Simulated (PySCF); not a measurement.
## C$_{4}$H$_{14}$AlBO: NMR shielding calculation

The run: NMR shielding calculation of C$_{4}$H$_{14}$AlBO, SMILES CB(C)C[O+](C)[AlH3-]. Method and program: GIAO PBE0/pcSseg-1 NMR shielding, non-relativistic, gas phase (PySCF 2.14.0).

The geometry comes from this level: GFN2-xTB. Figures and captions count atoms from 1; the log counts them from 0 in places.

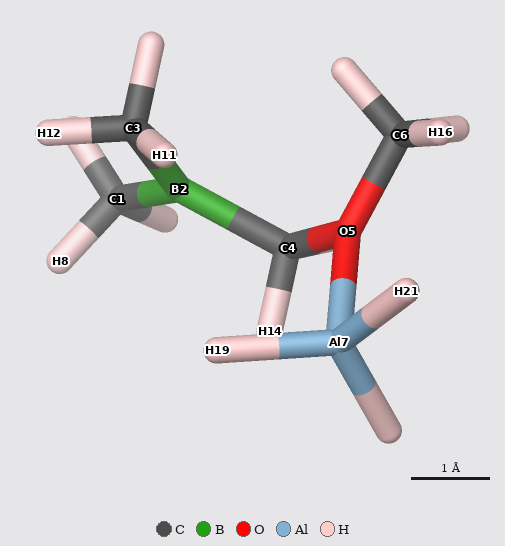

Fig. 1: The structure (stick view, seen at a tilt; atoms are numbered from 1 in the order of the input). Sticks mark near contacts. Bond lengths as drawn: Al–H 1.58 Å, Al–O 1.86 Å, B–C 1.57 to 1.59 Å, C–H 1.09 to 1.10 Å and C–O 1.41 to 1.43 Å.

### Input
```
{"job": {"kind": "nmr", "xc": "PBE0", "basis": "pcSseg-1", "pop": false}, "charge": 0, "multiplicity": 1}
C     -2.324622     1.100091    -0.867876
B     -1.189737     0.315438    -0.113146
C     -1.532547    -0.788993     0.949312
C      0.313188     0.628256    -0.517431
O      1.344078    -0.008714     0.245773
C      1.565001     0.559944     1.513269
Al     2.095628    -1.468016    -0.633813
H     -2.690176     0.473883    -1.682327
H     -1.998367     2.035528    -1.315489
H     -3.189812     1.305050    -0.241844
H     -0.739407    -1.529093     1.050158
H     -2.456796    -1.312588     0.714663
H     -1.684118    -0.346226     1.935068
H      0.450828     0.218242    -1.529673
H      0.547753     1.698296    -0.592499
H      2.345572    -0.034852     1.985911
H      0.656567     0.531622     2.119237
H      1.901818     1.596936     1.415396
H      0.813841    -2.341283    -0.933113
H      2.704903    -0.713805    -1.884702
H      3.057483    -1.902772     0.537358
```

The first line tells a small driver script what to run in PySCF; the rest is the geometry in Å.

Machine: 1 CPU thread, shared host.

Launched with:
```bash
OMP_NUM_THREADS=1 python <driver script> task.json out
```

### Output
```
coarse grid: 16824 points
cycle   1  E = -502.7416581935  dE =  4.137e-01  |g| = 5.528e-01  |ddm| = 3.755e+00
cycle   2  E = -502.7303391625  dE =  1.132e-02  |g| = 6.266e-01  |ddm| = 9.223e-01
cycle   3  E = -502.8118171505  dE = -8.148e-02  |g| = 9.541e-02  |ddm| = 5.213e-01
cycle   4  E = -502.8131870008  dE = -1.370e-03  |g| = 3.464e-02  |ddm| = 7.954e-02
cycle   5  E = -502.8134417505  dE = -2.547e-04  |g| = 4.672e-03  |ddm| = 2.941e-02
cycle   6  E = -502.8134463951  dE = -4.645e-06  |g| = 1.110e-03  |ddm| = 5.042e-03
final grid: 154352 points
cycle   7  E = -502.8622161459  dE = -4.962e-05  |g| = 1.198e-02  |ddm| = 3.368e-02
cycle   8  E = -502.8621976360  dE =  1.851e-05  |g| = 1.589e-02  |ddm| = 1.743e-02
cycle   9  E = -502.8622452016  dE = -4.757e-05  |g| = 1.653e-03  |ddm| = 1.011e-02
cycle  10  E = -502.8622457630  dE = -5.615e-07  |g| = 1.487e-04  |ddm| = 1.434e-03
cycle  11  E = -502.8622457676  dE = -4.566e-09  |g| = 5.238e-05  |ddm| = 2.080e-04
cycle  12  E = -502.8622457682  dE = -6.125e-10  |g| = 1.027e-05  |ddm| = 5.999e-05
```

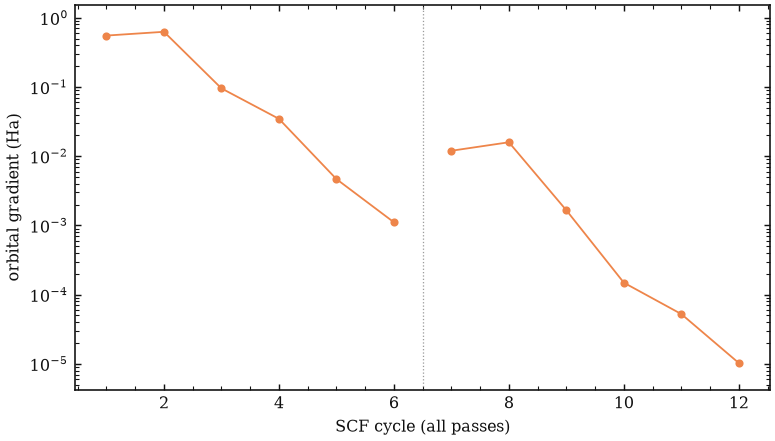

Fig. 2: Convergence of the self-consistent field: orbital gradient against the SCF cycle. The dotted line marks the change from a coarse to the final integration grid. The first 6 cycles use a coarse grid, the final grid takes over at cycle 7, and the field converges after 12 cycles in all.

```
converged SCF energy = -502.8622457682

GIAO shielding tensors (ppm)
atom      isotropic    diamagn.    paramagn.     s11        s22        s33       span
  0 C      175.357     253.623     -78.266    152.844    182.855    190.373     37.529
  1 B       11.439     189.527    -178.088    -51.921    -31.572    117.810    169.732
  2 C      175.411     255.021     -79.610    152.119    180.292    193.823     41.704
  3 C      105.071     253.806    -148.734     72.698     85.115    157.402     84.704
  4 O      335.081     402.480     -67.399    295.697    328.208    381.337     85.640
  5 C      124.416     245.673    -121.257     91.851     98.044    183.353     91.502
  6 Al     408.499     796.464    -387.965    377.023    405.158    443.316     66.292
  7 H       31.077      29.868       1.209     27.579     28.508     37.144      9.565
  8 H       30.901      31.278      -0.377     26.719     30.191     35.793      9.074
  9 H       30.587      29.624       0.963     26.633     29.384     35.742      9.109
 10 H       29.836      33.764      -3.927     25.066     29.839     34.604      9.538
 11 H       30.461      30.835      -0.373     26.547     28.904     35.933      9.386
 12 H       31.184      31.061       0.124     26.751     29.834     36.968     10.217
 13 H       26.759      33.023      -6.264     21.648     26.608     32.021     10.373
 14 H       27.586      33.321      -5.735     23.141     26.122     33.493     10.352
 15 H       27.229      29.572      -2.343     23.017     25.525     33.146     10.129
 16 H       28.200      31.899      -3.700     23.225     28.246     33.127      9.902
 17 H       28.307      29.741      -1.434     24.570     25.722     34.630     10.060
 18 H       27.515      31.439      -3.925     23.800     27.849     30.894      7.094
 19 H       27.349      30.455      -3.106     23.935     26.232     31.880      7.945
 20 H       27.525      30.838      -3.312     24.085     26.462     32.030      7.945
```

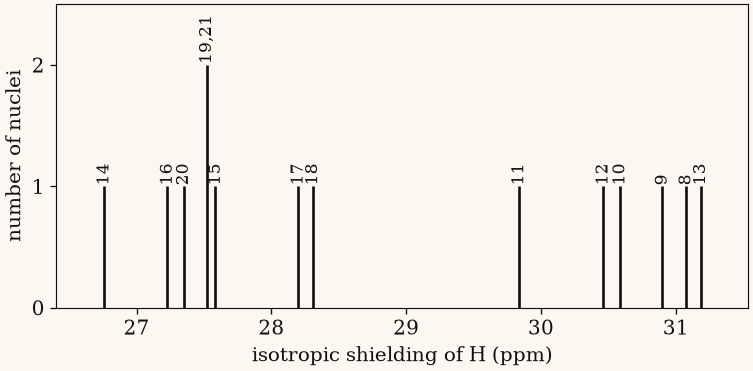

Fig. 3: Isotropic shieldings of the hydrogen nuclei in this fixed geometry, labelled by atom number; shielding grows to the right, so chemical shift grows to the left. The least shielded is H14 (26.8 ppm), the most shielded H13 (31.2 ppm).

### Key numbers

```tsv
quantity	value
outcome	converged
total energy	−502.862246 hartree
HOMO	−7.16 eV
LUMO	−1.08 eV
dipole moment	5.62 D
isotropic shielding, C	105.1 to 175.4 ppm
isotropic shielding, B	11.4 ppm
isotropic shielding, O	335.1 ppm
isotropic shielding, Al	408.5 ppm
isotropic shielding, H	26.8 to 31.2 ppm
wall time	50 s
peak memory	0.86 GiB
```

### Notes

Settings chosen away from the usual ones: PBE0/pcSseg-1.

Hardware: one thread of Arm Neoverse V1. The machine was shared with other jobs.
